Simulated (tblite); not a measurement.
# doublet C4H5I+ at 3 levels

Wanted: a comparison of 3 runs (GFN2-xTB, GFN1-xTB, IPEA1-xTB) of doublet C4H5I+. 

The calculation is run with tblite 0.8.0.

### Step 1. Starting point

C4H5I+ has 10 atoms, charge +1, and is taken as a doublet. SMILES of the parent species: `CC1=C(I)C1`. The coordinates come from a PBE0-D4/def2-TZVP relaxation. That shape belongs to the parent species and isn't relaxed for this state.

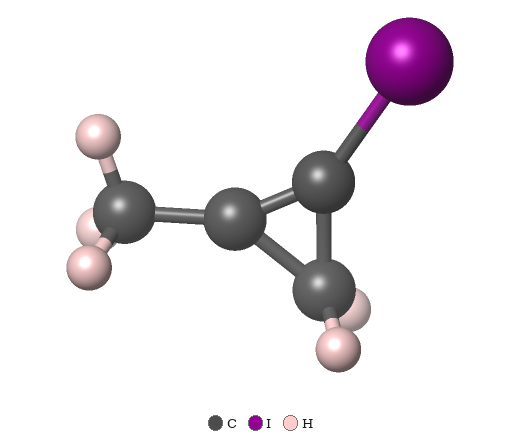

Viewed from a chosen angle; carbon dark grey, iodine purple, hydrogen pink.

### Step 2. Energy and forces at GFN2-xTB (run 1)

File start.xyz:

```xyz
10

C     -0.998000    -0.987600     0.581400
C     -0.081700    -0.033400    -0.044400
C      0.270100     0.770200    -0.987800
I     -0.151400     1.627600    -2.786000
C      1.245100     0.677500     0.130800
H     -1.318600    -0.624400     1.562200
H     -0.499800    -1.948000     0.743100
H     -1.881200    -1.150100    -0.038800
H      1.324300     1.496300     0.848600
H      2.174200     0.120700    -0.006100
```

File calc.py:

```python
import json
import numpy as np
from ase.io import read
from tblite.ase import TBLite
from ase.units import Debye

molecule = read("start.xyz")
start = molecule.get_positions()

molecule.calc = TBLite(
    method="GFN2-xTB",
    charge=1,
    multiplicity=2,
    accuracy=0.1,
    spin_polarization=1.0,
)
print(f"Energy: {molecule.get_potential_energy():.6f} eV")
print(f"Dipole: {np.linalg.norm(molecule.get_dipole_moment()) / Debye:.4f} D")
print("Charges:", np.round(molecule.get_charges(), 4))
print("Forces (eV/angstrom):")
for a, F in zip(molecule, molecule.get_forces()):
    print(f"{a.symbol:<2} {F[0]:11.6f} {F[1]:11.6f} {F[2]:11.6f}")
json.dump(dict(energy=molecule.get_potential_energy(), forces=molecule.get_forces().tolist(), dipole=molecule.get_dipole_moment().tolist(), charges=molecule.get_charges().tolist(),
               symbols=molecule.get_chemical_symbols(), start=start.tolist(), final=molecule.positions.tolist()), open("results.json", "w"))
```

On the command line:

```console
$ python calc.py
```

The program printed:

```text
------------------------------------------------------------
  cycle        total energy    energy error   density error
------------------------------------------------------------
      1     -14.10072204887  -1.4315338E+01   1.7592882E-01
      2     -14.17779366997  -7.7071621E-02   1.2461386E-01
      3     -14.33723733966  -1.5944367E-01   1.1123586E-01
      4     -14.33791951171  -6.8217205E-04   1.0302382E-01
      5     -14.33778704144   1.3247027E-04   1.5205157E-02
      6     -14.33910063962  -1.3135982E-03   8.9059804E-03
      7     -14.33940331915  -3.0267952E-04   3.9414879E-03
      8     -14.33941962419  -1.6305044E-05   2.1800352E-03
      9     -14.33943715344  -1.7529251E-05   1.2408051E-03
     10     -14.33943907225  -1.9188058E-06   3.1411002E-04
     11     -14.33943955174  -4.7949745E-07   1.3323823E-04
     12     -14.33943951398   3.7759218E-08   1.0255688E-04
     13     -14.33943959250  -7.8518834E-08   3.1988563E-05
     14     -14.33943959340  -8.9910657E-10   3.0767540E-05
     15     -14.33943959479  -1.3840378E-09   6.5857012E-06
     16     -14.33943959484  -5.7264415E-11   3.8392277E-06
     17     -14.33943959486  -1.2787993E-11   1.0872639E-06
------------------------------------------------------------

 total:                                   0.018 sec
Energy: -390.196026 eV
Dipole: 2.8846 D
Charges: [-0.1303  0.0998  0.1012  0.2293 -0.0724  0.165   0.1648  0.1265  0.158
  0.158 ]
Forces (eV/angstrom):
C     0.275120    0.604043   -0.706806
C    -1.016295   -2.734807    3.395173
C     1.143738    2.265858   -2.509976
I     0.004799    0.048908   -0.074247
C    -0.757531   -0.300338   -0.271226
H     0.171381   -0.038306    0.054370
H     0.093466    0.088106    0.132365
H     0.057834    0.046687   -0.016081
H     0.102696   -0.133733   -0.090776
H    -0.075209    0.153582    0.087204
```

Wall time 1.3 s (1 thread of Intel Xeon at 2.50GHz (Skylake/Cascade Lake), shared host).

### Step 3. Energy and gradient at GFN1-xTB (run 2)

File geom.xyz:

```xyz
10

C     -0.998000    -0.987600     0.581400
C     -0.081700    -0.033400    -0.044400
C      0.270100     0.770200    -0.987800
I     -0.151400     1.627600    -2.786000
C      1.245100     0.677500     0.130800
H     -1.318600    -0.624400     1.562200
H     -0.499800    -1.948000     0.743100
H     -1.881200    -1.150100    -0.038800
H      1.324300     1.496300     0.848600
H      2.174200     0.120700    -0.006100
```

File script.py:

```python
import json
import numpy as np
from tblite.interface import Calculator
from tblite.interface import symbols_to_numbers

symbols = list(map(str, np.loadtxt("geom.xyz", skiprows=2, usecols=0, dtype=str, ndmin=1)))
numbers = np.array(symbols_to_numbers(symbols))
positions = np.loadtxt("geom.xyz", skiprows=2, usecols=(1, 2, 3), ndmin=2) / 0.5291772

xtb = Calculator("GFN1-xTB", numbers, positions, charge=1, uhf=1)
xtb.set("verbosity", 0)
xtb.set("accuracy", 0.1)
xtb.add("spin-polarization", 1.0)
sp = xtb.singlepoint()

print(f"total energy: {sp.get('energy') * 2625.4996:.8f} kJ/mol")
eps = np.atleast_2d(sp.get("orbital-energies")) * 27.211386
occ = np.atleast_2d(sp.get("orbital-occupations"))
filled = occ.sum(axis=0) if eps.shape[0] == 1 else occ[0]
homo = np.nonzero(filled > 0.5)[0].max()
print("  MO   occupation   energy/eV")
for i in range(max(0, homo - 4), min(eps.shape[1], homo + 5)):
    print(f"{i + 1:4d} {filled[i]:10.4f} {eps[0, i]:12.4f}")
mu = sp.get("dipole") * 2.541746
print(f"|mu|: {np.linalg.norm(mu):.4f} D, components " + " ".join(f"{c:.4f}" for c in mu))
q = sp.get("charges")
g = sp.get("gradient")
print("atom     charge      dE/dx        dE/dy        dE/dz   (Eh/bohr)")
for i, s in enumerate(symbols):
    print(f"{s:<2}{i + 1:<3} {q[i]:9.4f} {g[i, 0]:12.7f} {g[i, 1]:12.7f} {g[i, 2]:12.7f}")
print(f"gradient norm {np.linalg.norm(g):.6f} Eh/bohr")
out = {k: np.asarray(sp.get(k)).tolist() for k in ("energy", "gradient", "charges", "dipole", "orbital-energies", "orbital-occupations")}
out.update(symbols=symbols, positions=(positions * 0.529177210903).tolist())
json.dump(out, open("results.json", "w"))
```

On the command line:

```console
$ python script.py
```

The program printed:

```text
total energy: -38072.12761868 kJ/mol
  MO   occupation   energy/eV
  10     1.0000     -19.4072
  11     1.0000     -18.7377
  12     1.0000     -18.2699
  13     1.0000     -17.8398
  14     1.0000     -17.2618
  15     0.0000     -13.0901
  16     0.0000     -12.8575
  17     0.0000      -9.1831
  18     0.0000      -8.9592
|mu|: 4.0268 D, components 0.0604 2.1179 -3.4243
atom     charge      dE/dx        dE/dy        dE/dz   (Eh/bohr)
C 1     -0.0679   -0.0006193   -0.0050629    0.0076636
C 2      0.1238    0.0091123    0.0468804   -0.0664581
C 3      0.1190   -0.0253092   -0.0484943    0.0528887
I 4      0.2901   -0.0007553    0.0004477   -0.0014650
C 5     -0.0453    0.0218340    0.0083343    0.0083232
H 6      0.1205   -0.0023907   -0.0001905   -0.0005086
H 7      0.1204   -0.0016957   -0.0013118   -0.0011971
H 8      0.0920   -0.0006499   -0.0005543    0.0002260
H 9      0.1237   -0.0007892    0.0016299    0.0012860
H 10     0.1237    0.0012630   -0.0016785   -0.0007587
gradient norm 0.114947 Eh/bohr
```

Run time: 0.37 s. Hardware: 1 thread of Intel Xeon at 2.50GHz (Skylake/Cascade Lake), shared host.

### Step 4. Energy and gradient at IPEA1-xTB (run 3)

File calc.py:

```python
import json
import numpy as np
from tblite.interface import Calculator
from tblite.interface import symbols_to_numbers

geometry = """
C     -0.998000    -0.987600     0.581400
C     -0.081700    -0.033400    -0.044400
C      0.270100     0.770200    -0.987800
I     -0.151400     1.627600    -2.786000
C      1.245100     0.677500     0.130800
H     -1.318600    -0.624400     1.562200
H     -0.499800    -1.948000     0.743100
H     -1.881200    -1.150100    -0.038800
H      1.324300     1.496300     0.848600
H      2.174200     0.120700    -0.006100
"""
lines = [l.split() for l in geometry.strip().splitlines()]
symbols = [l[0] for l in lines]
numbers = np.array(symbols_to_numbers(symbols))
positions = np.array([l[1:4] for l in lines], float) / 0.52917721

xtb = Calculator("IPEA1-xTB", numbers, positions, charge=1, uhf=1)
xtb.set("accuracy", 0.1)
xtb.add("spin-polarization", 1.0)
res = xtb.singlepoint()

print(f"Energy: {res.get('energy') * 27.211386:.8f} eV")
eps = np.atleast_2d(res.get("orbital-energies")) * 27.211386
occ = np.atleast_2d(res.get("orbital-occupations"))
filled = occ.sum(axis=0) if eps.shape[0] == 1 else occ[0]
homo = np.nonzero(filled > 0.5)[0].max()
print(f"HOMO {eps[0, homo]:.4f} eV")
if homo + 1 < eps.shape[1]:
    print(f"LUMO {eps[0, homo + 1]:.4f} eV, gap {eps[0, homo + 1] - eps[0, homo]:.4f} eV")
mu = res.get("dipole") * 2.541746
print(f"dipole: {np.linalg.norm(mu):.4f} D, components " + " ".join(f"{c:.4f}" for c in mu))
q = res.get("charges")
g = res.get("gradient")
print("atom     charge      dE/dx        dE/dy        dE/dz   (Eh/bohr)")
for i, s in enumerate(symbols):
    print(f"{s:<2}{i + 1:<3} {q[i]:9.4f} {g[i, 0]:12.7f} {g[i, 1]:12.7f} {g[i, 2]:12.7f}")
print(f"gradient norm {np.linalg.norm(g):.6f} Eh/bohr")
out = {k: np.asarray(res.get(k)).tolist() for k in ("energy", "gradient", "charges", "dipole", "orbital-energies", "orbital-occupations")}
out.update(symbols=symbols, positions=(positions * 0.529177210903).tolist())
json.dump(out, open("results.json", "w"))
```

On the command line:

```console
$ python calc.py
```

The program printed:

```text
------------------------------------------------------------
  cycle        total energy    energy error   density error
------------------------------------------------------------
      1     -15.59734725327  -1.5884601E+01   4.2258938E-01
      2     -15.61747639248  -2.0129139E-02   2.1481340E-01
      3     -15.59476037456   2.2716018E-02   2.2441720E-01
      4     -15.73333045529  -1.3857008E-01   9.1154166E-02
      5     -15.79800573328  -6.4675278E-02   4.0088171E-02
      6     -15.80142106856  -3.4153353E-03   2.8717762E-02
      7     -15.80472049725  -3.2994287E-03   5.3694044E-03
      8     -15.80494731319  -2.2681594E-04   3.4438629E-03
      9     -15.80501785953  -7.0546341E-05   1.7108677E-03
     10     -15.80502409147  -6.2319353E-06   9.2360412E-04
     11     -15.80502717973  -3.0882578E-06   1.3430895E-04
     12     -15.80502717256   7.1657702E-09   1.1943446E-04
     13     -15.80502722829  -5.5734525E-08   1.1246615E-05
     14     -15.80502722851  -2.2059510E-10   5.1116606E-06
     15     -15.80502722859  -7.4262374E-11   1.1971354E-06
------------------------------------------------------------

 total:                                   0.038 sec
Energy: -430.07669666 eV
HOMO -16.1869 eV
LUMO -11.7287 eV, gap 4.4583 eV
dipole: 3.2702 D, components 0.3160 1.8235 -2.6961
atom     charge      dE/dx        dE/dy        dE/dz   (Eh/bohr)
C 1     -0.0330   -0.0046091   -0.0102165    0.0120329
C 2      0.0949    0.0201000    0.0621656   -0.0801607
C 3      0.0951   -0.0319116   -0.0584561    0.0623607
I 4      0.2647   -0.0014849    0.0026532   -0.0057380
C 5     -0.0082    0.0204230    0.0065910    0.0097369
H 6      0.1164   -0.0031926   -0.0006106   -0.0010443
H 7      0.1163   -0.0026732   -0.0014463   -0.0015572
H 8      0.0939   -0.0000598   -0.0009007    0.0013670
H 9      0.1299   -0.0007502    0.0040747    0.0039573
H 10     0.1299    0.0041586   -0.0038544   -0.0009546
gradient norm 0.141345 Eh/bohr
```

Run time: 0.39 s. Hardware: 1 thread of Intel Xeon at 2.50GHz (Skylake/Cascade Lake), shared host.

### Step 5. The series

```tsv
run	level	energy (Eh)	largest force (eV/Å)	wall time
1	GFN2-xTB	-14.339439	4.477	1.3 s
2	GFN1-xTB	-14.500908	4.208	0.37 s
3	IPEA1-xTB	-15.805027	5.318	0.39 s
```

### Step 6. What came out

| quantity | value |
| --- | --- |
| run 3: total energy | -15.80503 Eh |
| run 3: HOMO energy (α spin) | -16.19 eV |
| run 3: LUMO energy (α spin) | -11.73 eV |
| run 3: largest force on an atom | 5.318 eV/Å |

All runs together took 2.1 s, the longest 1.3 s.
